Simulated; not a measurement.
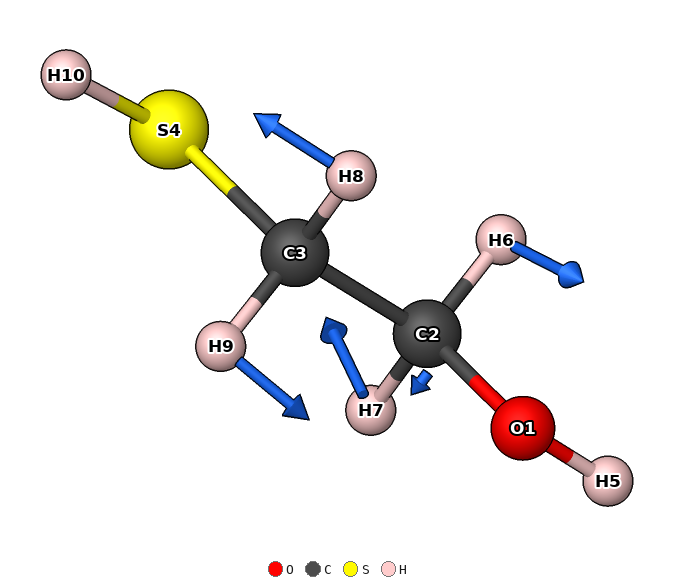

The arrows show one normal mode. Harmonic vibrations computed with RKS PBE0-D4/def2-TZVP at a stationary point of the same level.

Describe the motion.

Answer. Mostly angle bending.

At what wavenumber does it lie?

Answer. 1210 cm⁻¹; it is mode 12 of 24 counted from the lowest.

The PBE0-D4/def2-TZVP vibrational analysis behind this (10 atoms in its input) took 2.6 min (wall time) on 2 threads (processor not recorded). The program was a development build.
